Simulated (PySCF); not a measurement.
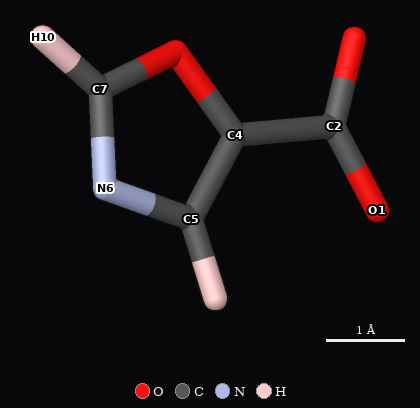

*The structure (stick view, seen at a tilt; atoms are numbered from 1 in the order of the input).*

**NMR shielding calculation, with input and output: C4H2NO3 (charge −1)**

C4H2NO3, charge −1, SMILES O=C([O-])c1cnco1, computed with GIAO wB97X-D/pcSseg-1 NMR shielding, non-relativistic, gas phase (PySCF 2.14.0).

The geometry comes from this level: GFN2-xTB. It belongs to a series of runs on one base structure; here: wB97X-D/pcSseg-1; aux def2-qzvpp-jkfit. Figures and captions count atoms from 1; the log counts them from 0 in places.

### The input
```
{"job": {"kind": "nmr", "xc": "wB97X-D", "basis": "pcSseg-1", "pop": false, "scf": {"aux": "def2-qzvpp-jkfit"}}, "charge": -1, "multiplicity": 1}
O      2.539925    -0.708484     0.256268
C      1.897712     0.288555    -0.089367
O      2.271195     1.399682    -0.467594
C      0.350712     0.077194    -0.026537
C     -0.388920    -1.011185     0.343708
N     -1.722686    -0.718252     0.234381
C     -1.739050     0.506258    -0.187425
O     -0.535013     1.049070    -0.366679
H     -0.049789    -1.970159     0.675725
H     -2.615204     1.091975    -0.395009
```

The first line tells a small driver script what to run in PySCF; the rest is the geometry in Å.

Hardware: 1 CPU thread, shared host.

Launched with:
```bash
OMP_NUM_THREADS=1 python <driver script> task.json out
```

### What the program printed
```
final grid: 100192 points
cycle   1  E = -433.6093433153  dE =  1.957e+00  |g| = 1.242e+00  |ddm| = 3.143e+00
cycle   2  E = -433.4978614740  dE =  1.115e-01  |g| = 1.568e+00  |ddm| = 2.393e+00
cycle   3  E = -433.9102713646  dE = -4.124e-01  |g| = 8.932e-02  |ddm| = 1.317e+00
cycle   4  E = -433.9116352202  dE = -1.364e-03  |g| = 5.815e-02  |ddm| = 1.230e-01
cycle   5  E = -433.9124698873  dE = -8.347e-04  |g| = 1.707e-02  |ddm| = 5.862e-02
cycle   6  E = -433.9125430356  dE = -7.315e-05  |g| = 7.099e-03  |ddm| = 1.987e-02
cycle   7  E = -433.9125561451  dE = -1.311e-05  |g| = 2.798e-03  |ddm| = 8.461e-03
cycle   8  E = -433.9125591754  dE = -3.030e-06  |g| = 1.214e-03  |ddm| = 4.675e-03
cycle   9  E = -433.9125596155  dE = -4.401e-07  |g| = 4.625e-04  |ddm| = 1.691e-03
cycle  10  E = -433.9125596695  dE = -5.404e-08  |g| = 2.022e-04  |ddm| = 5.834e-04
cycle  11  E = -433.9125596805  dE = -1.100e-08  |g| = 5.377e-05  |ddm| = 3.067e-04
cycle  12  E = -433.9125596813  dE = -7.756e-10  |g| = 2.457e-05  |ddm| = 7.634e-05
converged SCF energy = -433.9125596813

GIAO shielding tensors (ppm)
atom      isotropic    diamagn.    paramagn.     s11        s22        s33       span
  0 O       19.606     408.330    -388.724   -162.380      1.779    219.419    381.799
  1 C       26.521     239.018    -212.497    -76.356     55.827    100.092    176.448
  2 O        9.304     405.978    -396.674   -172.293    -49.990    250.194    422.488
  3 C       17.816     259.795    -241.980    -69.372     27.325     95.494    164.866
  4 C       54.351     255.952    -201.601    -27.050     59.187    130.916    157.966
  5 N      -33.872     335.144    -369.016   -225.838   -114.826    239.048    464.886
  6 C       36.478     253.730    -217.252    -42.637     64.527     87.543    130.180
  7 O        4.517     399.134    -394.618   -142.369    -71.291    227.210    369.579
  8 H       24.688      33.544      -8.857     21.842     24.663     27.557      5.715
  9 H       24.678      30.569      -5.891     20.935     25.913     27.186      6.251
```

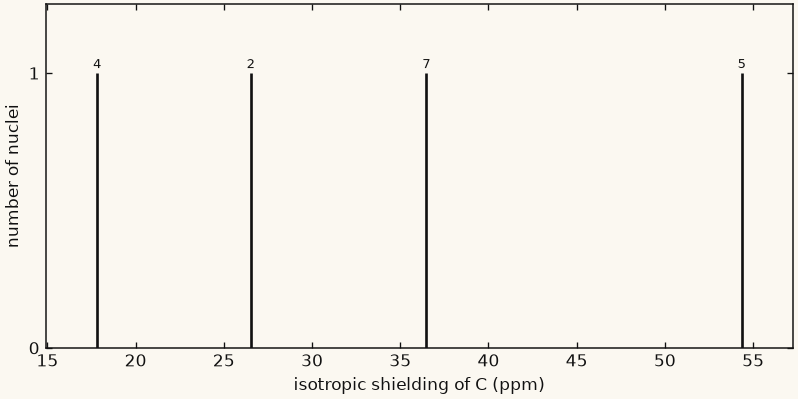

*Isotropic shieldings of the carbon nuclei in this fixed geometry, labelled by atom number; shielding grows to the right, so chemical shift grows to the left.*

The least shielded is C4 (17.8 ppm), the most shielded C5 (54.4 ppm).

### Summary

```tsv
quantity	value
outcome	converged
total energy	−433.912560 hartree
HOMO	−3.71 eV
LUMO	5.51 eV
isotropic shielding, O	4.5 to 19.6 ppm
isotropic shielding, C	17.8 to 54.4 ppm
isotropic shielding, N	−33.9 ppm
isotropic shielding, H	24.7 ppm
wall time	23 s
peak memory	0.81 GiB
```

### Remarks

Settings chosen away from the usual ones: wB97X-D/pcSseg-1; aux def2-qzvpp-jkfit.

Hardware used: one thread of Arm Neoverse N1. The machine was shared with other jobs.
